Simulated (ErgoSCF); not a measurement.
# GeS (germanium sulfide): levels of theory compared

Aim: a comparison of 4 runs (HF/def2-SVP, B3LYP/6-31G*, PBE/def2-SVPD, CAM-B3LYP/pcseg-2) of GeS (germanium sulfide). 

Program for the calculation: ErgoSCF 3.8.

1 further run of the same task is left out (it didn't finish).

## 1. The system as given

GeS has 2 atoms, charge 0, and is taken as a singlet. SMILES: `[S+]#[Ge-]`. Geometry: the measured bond length.

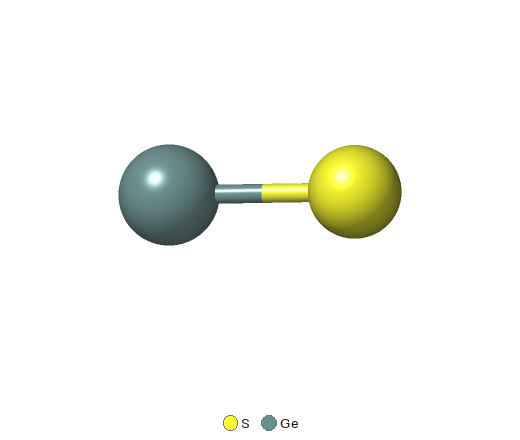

Viewed from a chosen angle; sulfur yellow, germanium teal.

## 2. The energy at HF/def2-SVP (run 1)

mol.xyz

```xyz
2
GeS
S      0.000000     0.000000     0.000000
Ge     0.000000     0.000000     2.012086
```

input.ego

```
set_nthreads(1)
molecule "mol.xyz"
scf.output_mulliken_pop = 1
basis = "def2-SVP"
scf.max_number_of_iterations = 120
scf.use_diagonalization = 1
tmpdir = "."
run "HF"
```

The basis set def2-SVP is read from a file made from the Basis Set Exchange's data (not shown).

Run with:

```console
$ ergo < input.ego
```

Output:

```text
[...]
INSC SCF_general constructor, number of basis functions: 50
[...]
INSC Energy   1 =      -1627.94285476883
[...]
INDE E_LUMO =          0.02746698584
[...]
INSC Energy  18 =      -2472.54129580228  ( diff     -0.000000000003183 )
[...]
RESC CONVERGED after  18 iterations.
RESC FINAL ENERGY:      -2472.54129580228
[...]
INSC SCF: dipole_moment_x [atomic units] =      -0.00000000
INSC SCF: dipole_moment_y [atomic units] =      -0.00000000
INSC SCF: dipole_moment_z [atomic units] =       0.99735539
[...]
```

Wall time 9.9 s (1 thread of Arm Neoverse V1, shared host); peak memory 0.26 GiB.

## 3. The energy at B3LYP/6-31G(d) (spherical functions) (run 2)

input.xyz

```xyz
2
GeS
S      0.000000     0.000000     0.000000
Ge     0.000000     0.000000     2.012086
```

run.inp

```
set_nthreads(1)
scf.max_number_of_iterations = 120
XC.sparse_mode = 0
scf.output_mulliken_pop = 1
basis = "6-31G*"
XC.radint = 1e-11
scf.use_diagonalization = 1
XC.angint = 41
tmpdir = "."
molecule "input.xyz"
run "B3LYP-G"
```

The basis set 6-31G* is read from a file made from the Basis Set Exchange's data (not shown).

Run with:

```console
$ ergo < run.inp
```

Output:

```text
[...]
INDF Weighted mixed functional:
[...]
INSC Energy   1 =      -1631.98421936954
[...]
INDE E_LUMO =         -0.09352582261
[...]
INSC Energy  32 =      -2474.98828596431  ( diff     -0.000000000000909 )
[...]
RESC CONVERGED after  32 iterations.
RESC FINAL ENERGY:      -2474.98828596431
[...]
INSC SCF: dipole_moment_x [atomic units] =      -0.00000000
INSC SCF: dipole_moment_y [atomic units] =      -0.00000000
INSC SCF: dipole_moment_z [atomic units] =       0.79317716
[...]
```

It took 27 s on 1 thread of Arm Neoverse V1, shared host; peak memory 0.26 GiB.

## 4. The energy at PBE/def2-SVPD (run 3)

molecule.xyz

```xyz
2
GeS
S      0.000000     0.000000     0.000000
Ge     0.000000     0.000000     2.012086
```

job.ego

```
# single point, GeS
set_nthreads(1)
molecule "molecule.xyz"
XC.radint = 1e-11
scf.use_diagonalization = 1
scf.output_mulliken_pop = 1
XC.angint = 41
spin_polarization = 0
charge = 0
tmpdir = "."
XC.sparse_mode = 0
scf.max_number_of_iterations = 120
basis = "def2-SVPD"
run "PBE"
```

The basis set def2-SVPD is read from a file made from the Basis Set Exchange's data (not shown).

Run with:

```console
$ ergo job.ego
```

Output:

```text
[...]
INDF Weighted mixed functional:
[...]
INSC Energy   1 =      -1364.87838351278
[...]
INDE E_LUMO =         -0.11627494151
[...]
INSC Energy  33 =      -2474.36717346928  ( diff      0.000000000002274 )
[...]
RESC CONVERGED after  33 iterations.
RESC FINAL ENERGY:      -2474.36717346928
[...]
INSC SCF: dipole_moment_x [atomic units] =       0.00000000
INSC SCF: dipole_moment_y [atomic units] =       0.00000000
INSC SCF: dipole_moment_z [atomic units] =       0.78833011
[...]
```

It took 20 s on 1 thread of Arm Neoverse V1, shared host; peak memory 0.26 GiB.

## 5. A single-point energy at CAM-B3LYP/pcseg-2 (run 4)

job.ego

```
set_nthreads("env")
XC.sparse_mode = 0
XC.angint = 41
XC.radint = 1e-11
scf.use_diagonalization = 1
scf.output_mulliken_pop = 1
tmpdir = "."
scf.max_number_of_iterations = 120
basis = "pcseg-2"
molecule_inline Angstrom
S  0.000000 0.000000 0.000000
Ge 0.000000 0.000000 2.012086
EOF
run "Camb3lyp"
```

The basis set pcseg-2 is read from a file made from the Basis Set Exchange's data (not shown).

Run with:

```console
$ ergo job.ego
```

Output:

```text
[...]
INSC SCF_general constructor, number of basis functions: 77
[...]
INSC Energy   1 =      -1220.99686748714
[...]
INDE E_LUMO =         -0.05057944977
[...]
INSC Energy  24 =      -2475.42008222251  ( diff      0.000000000001819 )
[...]
RESC CONVERGED after  24 iterations.
RESC FINAL ENERGY:      -2475.42008222251
[...]
INSC SCF: dipole_moment_x [atomic units] =       0.00000000
INSC SCF: dipole_moment_y [atomic units] =      -0.00000000
INSC SCF: dipole_moment_z [atomic units] =       0.96597764
[...]
```

Wall time 79 s (1 thread of Arm Neoverse V1, shared host); peak memory 0.26 GiB.

## 6. All runs side by side

```csv
run,level,integration grid,radint,energy (Eh),dipole moment (D),wall time
1,HF/def2-SVP,–,–,-2472.541296,2.54,9.9 s
2,B3LYP/6-31G* (spherical functions),Turbo,1e-11,-2474.988286,2.02,27 s
3,PBE/def2-SVPD,Turbo,1e-11,-2474.367173,2.00,20 s
4,CAM-B3LYP/pcseg-2,Turbo,1e-11,-2475.420082,2.46,79 s
```

## 7. Outcome

| quantity | value |
| --- | --- |
| run 4: total energy | -2475.42008 Eh |
| run 4: dipole moment | 2.46 D |

In words: The dipole moment (its size) runs from 2.00 D (PBE/def2-SVPD) to 2.54 D (HF/def2-SVP). The two ends differ in method and basis. Totals of different functionals can't be ranked against each other. All runs together took 2.3 min, the longest 79 s.
